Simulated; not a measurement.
# The potential step between two gates: F-CC-F chair bilayer, AA

Two oppositely charged gates put a neutral stack in a displacement field D. The voltage between them is D/ε₀ times an electrical distance, shorter than the real one because the stack screens.

Set-up. Plane waves with PAW datasets (the program's set soft_2), PBE-D3(BJ); isolated slab, charged sheets 4.5 Å from the outer atoms behind model barriers, atoms held. Voltages count from the uncharged case.

```tsv
run	D/ε₀ (V/nm)	step in an electron's potential, upper less lower gate (eV)
run 1	0.000	0.000
run 2	0.543	0.613
run 3	1.086	1.225
run 4	2.171	2.451
run 5	4.343	?
```

Q: Estimate the withheld value from the rows shown.

A least-squares line through the 4 rows shown has slope 1.1289 and intercept −0.0002; no row lies more than 0.001 eV off it. The size of the slope, 1.129 nm, is the electrical distance; the sheets are 1.817 nm apart, and screening reaches beyond the outer atoms. At 4.343 it gives 1.1289 × 4.343 + (−0.0002) = 4.903 eV, beyond the rows fitted. Rounding and scatter of the rows alone allow about ±0.003 eV there.

The run itself gives 4.901 eV: a miss of −0.002 eV, or 0.0 % of the value. Screening stays linear to within 1 % over this range.

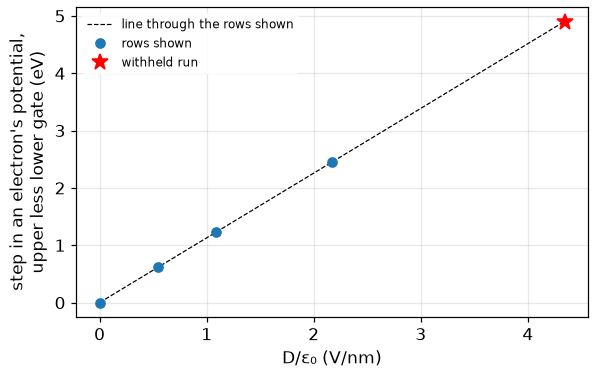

The fit and the withheld run.

Caveats: The gates are model sheets, not atoms.

Wall times in the study that this comes from, which may hold more runs than are used here (PBE-D3(BJ), CF, 8 atoms, cutoff 420 eV), all on 4 threads of Arm Neoverse V1, shared host:

| run | k-mesh | runs | wall time |
| --- | --- | --- | --- |
| cell relaxation | 18×18×1 | 1 | 54 s |
| SCF, bands and DOS | 36×36×1 | 3 | 47 to 55 s each |
| SCF and bands | 36×36×1 | 2 | 48 to 50 s each |

[Logs are printed without paths, hosts, clocks, repeated set-up lines and the standing remarks that a program may print on its own settings, such as how far it seeks lower states.]
